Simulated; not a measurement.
# HgSe (model cell, started as layered BN type): a soft mode frozen in, part 2 of 2

Which phase does HgSe (model cell, started as layered BN type) fall into along its unstable mode, and how much energy does it gain?

DFT PBE, scalar-relativistic, plane waves, PAW; PAW set soft_1.

So far, highest frequency on the path or at a solved wavevector (cm⁻¹): step 2 (the dispersion) 194. Also lowest frequency on the path (cm⁻¹): step 2 -86.3.

The structure was built from a prototype and need not be the compound's stable phase.

## 6. Relaxing from the distorted cell

Starting from the lowest point found, all atoms and the cell are let go, so that strain and other modes of the same symmetry can join in.

input.yaml reads:

```yaml
crystal:
  lattice:
    - [4.5841897123, 0.0, 0.0]
    - [-2.2920948562, 3.9700247466, 0.0]
    - [0.0, 0.0, 6.681726602]
  atoms:
    - { symbol: Hg, position: [0.3333333333, 0.6666666667, 0.2765141581] }
    - { symbol: Hg, position: [0.6666666667, 0.3333333333, 0.7765141581] }
    - { symbol: Se, position: [0.6666666667, 0.3333333333, 0.1826521382] }
    - { symbol: Se, position: [0.3333333333, 0.6666666667, 0.6826521382] }
kpoints:
  mp_grid: { grid: [12, 12, 6] }
hamiltonian:
  xc: pbe
  pseudopotentials: { kind: paw, paw: { folder: soft_1 } }
scf:
  occupations: { method: methfessel_paxton, width: 0.2 }
output:
  forces: true
  stress: true
  eigenvalues: true
relax:
  adjacent_minimum: "off"
  f_tol: 0.002
  max_steps: 120
  cell: { stress_tol: 0.03 }
```

Run with:

```console
$ dft run input.yaml --threads 4 --pin off --max-ram 10240MiB --backend cpu --events-out ev --progress --plain --runs-dir out
```

Numbers of over 12 decimals in the logs are rounded to 6 here.

The log of the run:

```text
[...]
Crystal: 4 atoms, lattice volume = 121.603 Å³
Basis set: ecut = 420 eV, 2393 PW (Γ), exchange–correlation on 64×64×90 points (8 copies of the dense FFT grid, shifted against one another)
Bands: 44, of which v1, the nominal top of the filled ones, is band 36 counted from 1 (35 counted from 0)
Symmetry: 12 space group operations
[...]
k-points: 76 of 864 (time reversal used)
[...]
SCF iter   1: F=—  HF=-38570.320710 eV  |F-HF|=—  |Δ(HF+E_count)|=         —  Δρ=3.00e-2  dr2=8.93e-1  ethr=3.10e-3  ⟨swp⟩=6.9  Hψ=12360  notcnv=0
[...]
SCF iter   7: F=-38570.012459 eV  HF=-38570.012459 eV  |F-HF|=2.38e-8  |Δ(HF+E_count)|=   1.40e-6  S|Δr|=    0.00e0  Δρ=5.92e-6  dr2=4.51e-8  ethr=1.39e-10  ⟨swp⟩=10.8  Hψ=16688  notcnv=0
SCF 1 converged in 7 iterations: F = -38570.012459 eV  dr2 = 4.51e-8
[...]
relax step   1: F+E_penalty+E_count = -38570.01245856 eV  Δ(F+E_penalty+E_count) = +0.000e0 eV  max|allowed force component| = 4.183e-2 eV/Å  Δτ_max = 0.0000 Å  P = +0.124 GPa  Ω = 121.603 Å³  (7 SCF iters, dr2 threshold 1.00e-7 eV, accepted)
Crystal: 4 atoms, lattice volume = 122.983 Å³
Basis set: ecut = 420 eV, 2417 PW (Γ), exchange–correlation on 64×64×90 points (8 copies of the dense FFT grid, shifted against one another)
[...]
SCF iter   6: F=-38570.120928 eV  HF=-38570.120928 eV  |F-HF|=3.23e-7  |Δ(HF+E_count)|=   1.18e-6  S|Δr|=    0.00e0  Δρ=1.56e-5  dr2=3.82e-7  ethr=5.56e-10  ⟨swp⟩=5.9  Hψ=17482  notcnv=0
SCF 2 converged in 6 iterations: F = -38570.120928 eV  dr2 = 3.82e-7
relax step   2: F+E_penalty+E_count = -38570.12092815 eV  Δ(F+E_penalty+E_count) = -1.085e-1 eV  max|allowed force component| = 5.302e-2 eV/Å  Δτ_max = 0.0532 Å  P = -0.128 GPa  Ω = 122.983 Å³  energy of the carried Pulay correction = -2.458e-4 eV  (6 SCF iters, dr2 threshold 4.00e-7 eV, accepted)
Crystal: 4 atoms, lattice volume = 122.247 Å³
Basis set: ecut = 420 eV, 2419 PW (Γ), exchange–correlation on 64×64×90 points (8 copies of the dense FFT grid, shifted against one another)
[...]
SCF iter   7: F=-38570.147543 eV  HF=-38570.147543 eV  |F-HF|=1.02e-7  |Δ(HF+E_count)|=   2.30e-8  S|Δr|=    0.00e0  Δρ=1.00e-5  dr2=1.40e-7  ethr=5.56e-10  ⟨swp⟩=7.3  Hψ=17712  notcnv=0
SCF 3 converged in 7 iterations: F = -38570.147543 eV  dr2 = 1.40e-7
[...]
relax step   3: F+E_penalty+E_count = -38570.14754327 eV  Δ(F+E_penalty+E_count) = -2.662e-2 eV  max|allowed force component| = 3.203e-2 eV/Å  Δτ_max = 0.0605 Å  P = +0.184 GPa  Ω = 122.247 Å³  energy of the carried Pulay correction = -1.153e-4 eV  (7 SCF iters, dr2 threshold 4.00e-7 eV, accepted)
[...]
relax step   4: F+E_penalty+E_count = -38570.14910800 eV  Δ(F+E_penalty+E_count) = -1.565e-3 eV  max|allowed force component| = 4.898e-3 eV/Å  Δτ_max = 0.0111 Å  P = +0.005 GPa  Ω = 122.790 Å³  energy of the carried Pulay correction = -2.119e-4 eV  (6 SCF iters, dr2 threshold 1.57e-7 eV, accepted)
[...]
relax step   5: F+E_penalty+E_count = -38570.14913227 eV  Δ(F+E_penalty+E_count) = -2.427e-5 eV  max|allowed force component| = 4.691e-5 eV/Å  Δτ_max = 0.0018 Å  P = +0.006 GPa  Ω = 122.789 Å³  energy of the carried Pulay correction = -2.116e-4 eV  (7 SCF iters, dr2 threshold 1.50e-9 eV, accepted)
Basis set: ecut = 420 eV, 2383 PW (Γ), exchange–correlation on 60×60×100 points (8 copies of the dense FFT grid, shifted against one another)
[...]
SCF iter   8: F=-38570.149309 eV  HF=-38570.149309 eV  |F-HF|=7.28e-12  |Δ(HF+E_count)|=  7.06e-10  S|Δr|=    0.00e0  Δρ=7.02e-8  dr2=7.97e-12  ethr=1.00e-12  ⟨swp⟩=4.1  Hψ=16459  notcnv=0
SCF 6 converged in 8 iterations: F = -38570.149309 eV  dr2 = 7.97e-12
relax step   6: F+E_penalty+E_count = -38570.14930921 eV  Δ(F+E_penalty+E_count) = -1.769e-4 eV  max|allowed force component| = 6.616e-4 eV/Å  Δτ_max = 0.0000 Å  P = +0.004 GPa  Ω = 122.789 Å³  stress off target by 1.03e-2 GPa  SCF on the basis re-selected at this cell (its energy is not comparable with the rows above)  (8 SCF iters)
basis re-selected at this cell: Δ(F+E_penalty+E_count) = -1.769e-4 eV, ΔP = -0.002 GPa vs the last step (what re-selecting the basis moved, of the pressure what is left beyond the Pulay correction that the steps carried, after the strain that the cell walked since its last selection, with what the two solves' SCF thresholds leave and, on support functions, any second-order correction that the steps lacked; it is no measure of the basis error at this ecutwfc). The dense FFT grid was sized anew with the basis: this SCF ran on 30×30×50 points, the steps before it on 32×32×45, so part of this shift can come from that change (see relax.cell in the input reference). [rest of the remark cut]
SCF converged after 8 iterations
[...]
Free energy (F): -38570.149309 eV
[...]
Internal energy: -38570.151529 eV  (E = F + TS)
E sigma→0 (E₀):  -38570.149864 eV
Entropy (-TS):   0.002220 eV (0.555 meV/atom)
Fermi energy:    7.325330 eV
[...]
--- Forces (eV/Å), atoms counted from 1 ---
  atom   1  Hg    -0.00000000     0.00000000     0.00066174
  atom   2  Hg     0.00000000     0.00000000     0.00066174
  atom   3  Se     0.00000000     0.00000000    -0.00066138
  atom   4  Se    -0.00000000    -0.00000000    -0.00066138
  max |Σ_I F_I| component: 7.14e-7 eV/Å
--- Stress (GPa, compression-positive) ---
        0.001350      -0.000000       0.000000
       -0.000000       0.001350       0.000000
        0.000000       0.000000       0.010312
  P = ⅓ Tr σ = 0.0043 GPa (0.043 kbar)
--- Band table (eV; the first three rows and the last of 76) ---
  k-point 0: bands = [... 32 lower, 6.5002, 6.5002, 7.2418, 7.3057, 7.3057, 8.2442, 12.8787, 12.8787, ... 4 higher]
  k-point 1: bands = [... 32 lower, 6.5497, 6.5497, 7.2464, 7.2464, 7.6558, 8.2819, 12.7589, 12.9279, ... 4 higher]
  k-point 2: bands = [... 32 lower, 6.6877, 6.6877, 7.0888, 7.0888, 8.1728, 8.3690, 12.4021, 13.0745, ... 4 higher]
  k-point 75: bands = [... 32 lower, 4.9431, 4.9431, 6.0716, 6.0716, 9.8609, 9.8609, 12.7947, 12.7947, ... 4 higher]
--- Relaxed structure (5 steps of the walk, 5 accepted, 1 SCFs on fresh bases) ---
  F+E_penalty+E_count = -38570.14930921 eV   max|allowed force component| = 6.616e-4 eV/Å   (the final SCF, on the basis selected at the relaxed cell)
  cell:  # Å, volume = 122.7888 Å³
    - [4.425595, 2.786869489165895e-11, 0]
    - [-2.212798, 3.832678, 0]
    - [0, 0, 7.239101]
  atoms:
    - { symbol: Hg, position: [0.333333, 0.666667, 0.291592] }
    - { symbol: Hg, position: [0.666667, 0.333333, 0.791592] }
    - { symbol: Se, position: [0.666667, 0.333333, 0.167574] }
    - { symbol: Se, position: [0.333333, 0.666667, 0.667574] }
```

It took 56 s on 4 threads of Arm Neoverse V2, shared host; peak memory 0.63 GiB.

The steps of the relaxation:

| step | energy less that of the first step (eV) | largest force component (eV/Å) | pressure (GPa) | volume (Å³) |
| --- | --- | --- | --- | --- |
| 1 | 0.0000 | 0.0418 | 0.12 | 121.60 |
| 2 | -0.1085 | 0.0530 | -0.13 | 122.98 |
| 3 | -0.1351 | 0.0320 | 0.18 | 122.25 |
| 4 | -0.1366 | 0.0049 | 0.00 | 122.79 |
| 5 | -0.1367 | 0.0000 | 0.01 | 122.79 |
| 6* | -0.1369 | 0.0007 | 0.00 | 122.79 |

Relaxation steps marked * repeat the geometry before them on a plane-wave basis chosen anew for their cell, so energy and pressure can jump there.

Forces are held to the 12 operations that the run works with; a distortion that breaks them can't arise in this run.

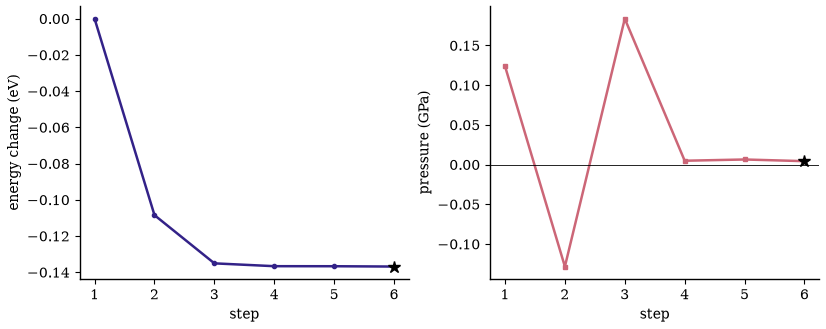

Energy and pressure along the relaxation. Stars mark steps on a basis chosen anew.

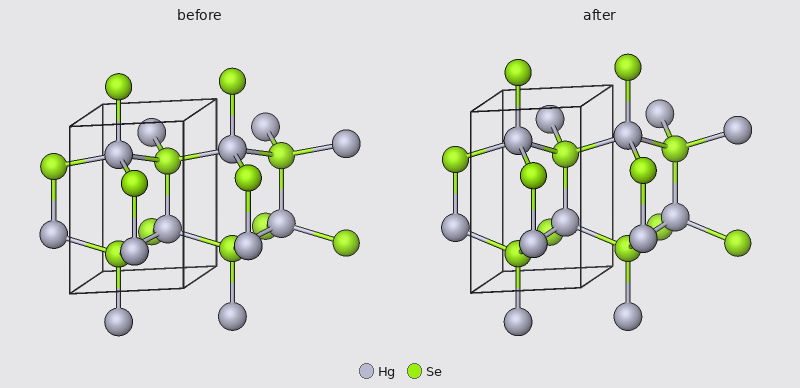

The structure before and after the relaxation, drawn at the same scale.

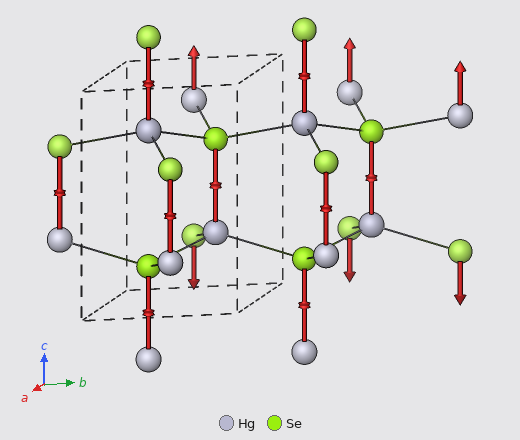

Displacements in the relaxation, exaggerated, measured against the changing cell; the longest in the cell stands for 0.11 Å. 1×2×1 cells are drawn. Some periodic images of atoms are drawn too.

```
conventional cell, symmetrised  before  after  change
                         a (Å)   4.584  4.426  -3.5 %
                         b (Å)   4.584  4.426  -3.5 %
                         c (Å)   6.682  7.239  +8.3 %
              volume (Å³/atom)   30.40  30.70  +1.0 %
```

The atoms that moved most (Å, as changes of fractional coordinates times the final cell):

| atom | dx | dy | dz | length |
| --- | --- | --- | --- | --- |
| Se3 | 0.000 | 0.000 | -0.109 | 0.109 |
| Hg1 | 0.000 | 0.000 | 0.109 | 0.109 |
| Hg2 | 0.000 | 0.000 | 0.109 | 0.109 |
| Se4 | 0.000 | 0.000 | -0.109 | 0.109 |

Final coordinates:

```xyz
4
Lattice="4.4256 0.0000 0.0000 -2.2128 3.8327 0.0000 0.0000 0.0000 7.2391" Properties=species:S:1:pos:R:3 pbc="T T T"
Hg    0.0000    2.5551    2.1109
Hg    2.2128    1.2776    5.7304
Se    2.2128    1.2776    1.2131
Se    0.0000    2.5551    4.8326
```

This step gave:

```yaml
pressure: 0.004338 GPa
volume_per_atom: 30.70 Å³
```

The distorted start has space group P6_3mc; the relaxation ends in P6_3mc.

## 7. The new phase in its own primitive cell

The relaxed structure is symmetrised, reduced to its primitive cell and relaxed tightly, as its phonons need.

input.yaml, the sections that differ from step 6:

```yaml
crystal:
  lattice:
    - [4.4255952439, 0.0, 0.0]
    - [-2.2127976219, 3.8326779081, 0.0]
    - [0.0, 0.0, 7.2391014141]
  atoms:
    - { symbol: Hg, position: [0.3333333333, 0.6666666667, 0.2915924987] }
    - { symbol: Hg, position: [0.6666666667, 0.3333333333, 0.7915924987] }
    - { symbol: Se, position: [0.6666666667, 0.3333333333, 0.1675737976] }
    - { symbol: Se, position: [0.3333333333, 0.6666666667, 0.6675737976] }
relax:
  adjacent_minimum: "off"
  f_tol: 0.001
  max_steps: 60
  cell: { stress_tol: 0.01 }
# kpoints, hamiltonian, scf, output: as in step 6
```

The log of the run:

```text
[...]
Crystal: 4 atoms, lattice volume = 122.789 Å³
Basis set: ecut = 420 eV, 2383 PW (Γ), exchange–correlation on 60×60×100 points (8 copies of the dense FFT grid, shifted against one another)
Bands: 44, of which v1, the nominal top of the filled ones, is band 36 counted from 1 (35 counted from 0)
Symmetry: 12 space group operations
[...]
--- Relaxed structure (2 steps of the walk, 2 accepted, 1 SCFs on fresh bases) ---
[...]
cell:  # Å, volume = 122.8083 Å³
    - [4.425427, -2.8866315642917745e-11, 0]
    - [-2.212713, 3.832532, 0]
    - [0, 0, 7.240805]
  atoms:
    - { symbol: Hg, position: [0.333333, 0.666667, 0.291631] }
    - { symbol: Hg, position: [0.666667, 0.333333, 0.791631] }
    - { symbol: Se, position: [0.666667, 0.333333, 0.167535] }
    - { symbol: Se, position: [0.333333, 0.666667, 0.667535] }
[key lines of the parts left out:]
SCF converged after 5 iterations
Free energy (F): -38570.149309 eV
Fermi energy:    7.323178 eV
P = ⅓ Tr σ = -0.0025 GPa (-0.025 kbar)
```

Run time: 26 s. Hardware: 4 threads; peak memory 0.62 GiB.

Little changed from the start: no atom moved by 0.005 Å and no cell edge by 0.1 %.

This step gave:

| Quantity | Value |
| --- | --- |
| pressure | -0.002475 GPa |

The largest force component left is 0.34 meV/Å and the pressure is -0.002 GPa, within the tolerances set. The cell now holds 30.70 Å³/atom.

## 8. Modes of the new phase

A relaxed structure may still be a saddle point, so its zone-centre modes are computed. No field response is asked, since the mesh shows no gap.

input.yaml, the sections that differ from step 7:

```yaml
crystal:
  lattice:
    - [4.4254269518, 0.0, 0.0]
    - [-2.2127134759, 3.8325321629, 0.0]
    - [0.0, 0.0, 7.2408050232]
  atoms:
    - { symbol: Hg, position: [0.3333333333, 0.6666666667, 0.2916312222] }
    - { symbol: Hg, position: [0.6666666667, 0.3333333333, 0.7916312222] }
    - { symbol: Se, position: [0.6666666667, 0.3333333333, 0.1675350741] }
    - { symbol: Se, position: [0.3333333333, 0.6666666667, 0.6675350741] }
output:
  eigenvalues: true
phonons:
  method: dfpt
# kpoints, hamiltonian, scf: as in step 7
# relax: removed
```

The log of the run:

```text
[...]
Crystal: 4 atoms, lattice volume = 122.808 Å³
Basis set: ecut = 420 eV, 2383 PW (Γ), exchange–correlation on 60×60×100 points (8 copies of the dense FFT grid, shifted against one another)
Bands: 44, of which v1, the nominal top of the filled ones, is band 36 counted from 1 (35 counted from 0)
Symmetry: 12 space group operations
k-points: 242 of 864 (irreducible under 2 space group operations, time reversal used)
[...]
SCF iter   1: F=—  HF=-38570.461920 eV  |F-HF|=—  |Δ(HF+E_count)|=         —  Δρ=2.99e-2  dr2=9.11e-1  ethr=3.10e-3  ⟨swp⟩=6.8  Hψ=39281  notcnv=0
[...]
SCF iter  12: F=-38570.149309 eV  HF=-38570.149309 eV  |F-HF|=2.18e-11  |Δ(HF+E_count)|=  2.91e-11  S|Δr|=    0.00e0  Δρ=1.62e-8  dr2=4.11e-13  ethr=1.00e-12  ⟨swp⟩=11.1  Hψ=54713  notcnv=0
SCF 1 converged in 12 iterations: F = -38570.149309 eV  dr2 = 4.11e-13
[...]
DFPT response loops at Γ: preconditioner auto → none (partly filled bands, converged f_vac=0.216); β = 0.50; Broyden in place of MSR1
SCF converged after 12 iterations
[...]
Free energy (F): -38570.149309 eV
[...]
Internal energy: -38570.151530 eV  (E = F + TS)
E sigma→0 (E₀):  -38570.149864 eV
Entropy (-TS):   0.002221 eV (0.555 meV/atom)
Fermi energy:    7.323178 eV
[...]
--- Band table (eV; the first three rows and the last of 242) ---
  k-point 0: bands = [... 32 lower, 6.4985, 6.4985, 7.2391, 7.3036, 7.3036, 8.2442, 12.8775, 12.8775, ... 4 higher]
  k-point 1: bands = [... 32 lower, 6.5479, 6.5479, 7.2443, 7.2443, 7.6531, 8.2817, 12.7554, 12.9266, ... 4 higher]
  k-point 2: bands = [... 32 lower, 6.6859, 6.6859, 7.0868, 7.0868, 8.1704, 8.3683, 12.3995, 13.0733, ... 4 higher]
  k-point 241: bands = [... 32 lower, 5.2851, 5.2851, 6.0022, 6.0022, 9.7971, 9.7971, 12.3157, 12.3157, ... 4 higher]
--- Phonons (Γ-DFPT): 4 representative perturbations + reference, on 242 of 864 k-points (Σ response iterations 13) ---
  k mesh reduced under 2 symmetry operations, with k and −k counted as one. Each operation leaves every solved perturbation unchanged. A smaller set is not used because it would not reduce the number of displacements times k-points to solve
  ASR residual: 6.691e-5 → 0.000e0 eV/Å²; symmetrization residual: 1.753e-5 eV/Å²
  ASR residual per site (eV/Å²): 6.69e-5 6.69e-5 3.98e-5 3.98e-5
[...]
non-analytic LO–TO correction: not included (Born effective charges unavailable; polar crystals: no LO–TO splitting at Γ)
```

Elapsed: 2.6 min, on 4 threads; peak memory 3.3 GiB.

This step gave:

```yaml
sum_rule_residual_before_enforcement: 6.69e-5 eV/Å²
point_group: 6mm
highest_optical_mode_at_the_zone_centre_no_lo_to_term: 162.1 cm⁻¹
lowest_optical_zone_centre_mode: 21.01 cm⁻¹
```

Patterns of degenerate modes are one choice out of their space. The modes at Γ (shares of kinetic energy by element, %):

```csv
mode,frequency (cm⁻¹),symmetry,Hg %,Se %
1,0.0,acoustic,72,28
2,0.0,acoustic,72,28
3,0.0,acoustic,72,28
4,21.0,E2,83,17
5,21.0,E2,83,17
6,80.9,B1,96,4
7,108.0,A1,28,72
8,115.4,E1,28,72
9,115.4,E1,28,72
10,129.6,E2,17,83
11,129.6,E2,17,83
12,162.1,B1,4,96
```

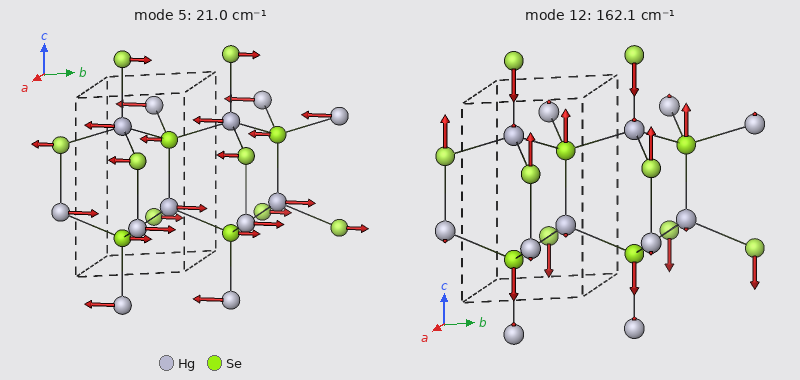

Displacement patterns of modes 5 and 12 at Γ; arrows are exaggerated. 1×2×1 cells are drawn. Some periodic images of atoms are drawn too.

Before it was imposed, the acoustic sum rule was missed by 6.7e-5 eV/Å². Small misses are needed for a sound result but don't prove that mesh and cutoff are converged. The lowest optical mode is real, 21.0 cm⁻¹.

## 9. What came out

| Property | Result |
| --- | --- |
| unstable mode of the parent | q = (0, 0, 0), 86i cm⁻¹ |
| depth at the lowest point sampled | 74.7 meV/atom |
| largest atomic shift at that point | 0.45 Å |
| space group reached (within 0.01 Å) | P6_3mc |
| energy gained over the parent (first relaxation, on the mesh of the frozen mode) | 109 meV/atom |
| volume per atom, phase reached | 30.7 Å³ |
| lowest optical zone-centre mode, phase reached | 21.0 cm⁻¹ |
| highest optical mode at the zone centre (no LO-TO term), phase reached | 162 cm⁻¹ |

**Reading.** Along this mode the structure falls into P6_3mc, 109 meV/atom below the parent. At the parent's cell the well is 74.66 meV/atom deep on the steps tried, with its lowest point at a shift of 0.45 Å. Relaxing atoms and cell changes the gain by +34.17 meV/atom against the lowest step (energies at zero smearing). The new phase has no imaginary mode at the zone centre of its cell; other wavevectors were not checked. Each path keeps the symmetry of its pattern, so a lower phase may lie along a pattern not tried. Where the functional closes the gap at Γ, the partly filled states at that one point of a Γ-centred mesh soften the zone-centre modes by up to a few per cent. With no gap, or one that is small against the smearing, the frequencies hang on the k mesh and the smearing, most of all near Kohn anomalies. A semilocal functional can close a gap that the real compound would have, so the metallic treatment may be an artefact of the level. Spin-orbit coupling is left out, which can matter for the heavy elements here. The starting cell was built on a prototype and not taken from a measurement, so the phase need not exist.

[Logs are printed without paths, hosts, clocks, repeated set-up lines and the standing remarks that a program may print on its own settings, such as how far it seeks lower states.]

[Hosts, paths, dates, database ids (printed as entryN), source tags and the programs' standing remarks are cut or masked in the printed files.]
